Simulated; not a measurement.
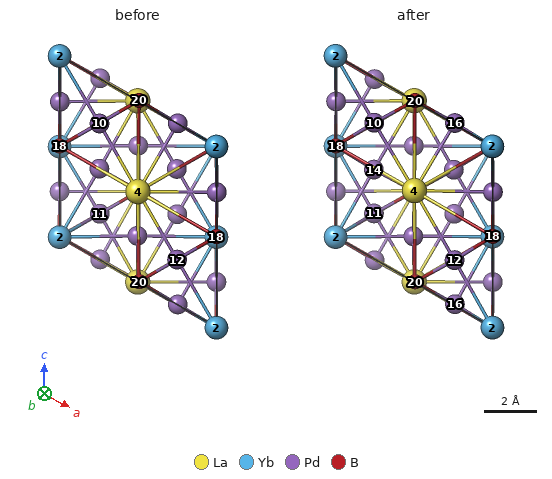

The structure of solid LaYbB2Pd6 (a generated structure, set up in P1) before (left) and after (right) a relaxation, at one scale.

A ball-and-stick model of the cell of the calculation, seen along the b axis.

The calculation used an electronic-structure code, DFT PBEsol, scalar-relativistic, plane waves, PAW. Set-up: plane-wave cutoff 420 eV; k-point mesh 4 × 4 × 4; occupations gaussian; smearing width 0.05 eV; collinear spin; cell and atoms relaxed; force threshold 0.03 eV/Å; at most 45 steps.

> Summarise the run.

The run was cut off at its time limit before the relaxation converged, so the last structure is only a point on the way. After 1 geometry step the energy has fallen by 0.171 eV per cell of the calculation. Largest force component: 0.43 eV/Å at the start, 0.21 eV/Å at the end. Pressure: 0.14 GPa at the start and −0.15 GPa at the end. The largest move relative to the cell is that of a Pd atom, 0.081 Å roughly along [−3 −3 −1]. By element the largest moves are Pd 0.081 Å, La 0.058 Å, B 0.023 Å, Yb 0.021 Å. The drawn cell changes at constant volume: a 7.440 → 7.439 Å (0.0 %), b 7.440 → 7.441 Å (0.0 %), c 7.440 → 7.443 Å (0.0 %). Among the contacts that change: La–Pd 2.998 → 3.104 Å, La–Pd 3.030 → 3.118 Å, La–Pd 2.973 → 3.054 Å, La–Pd 3.018 → 3.094 Å. Among the angles between lasting bonds that change: Pd–B–Pd 88.1° → 92.5°, Pd–B–Pd 89.3° → 93.7°, La–Pd–La 90.6° → 86.7°.

Limits of the set-up: 4f states are treated without a Hubbard U.

The PBEsol cell relaxation behind this (20 atoms in its input) was stopped at its time limit after 12 min of wall time on 8 threads of Arm Neoverse V1, with a peak memory of 4.3 GiB. Launch command: `dft run input.yaml --threads 8 --pin off --max-ram 14336MiB --backend cpu --events-out ev --progress --plain --runs-dir out`. The host was shared with other jobs. The program was a development build.
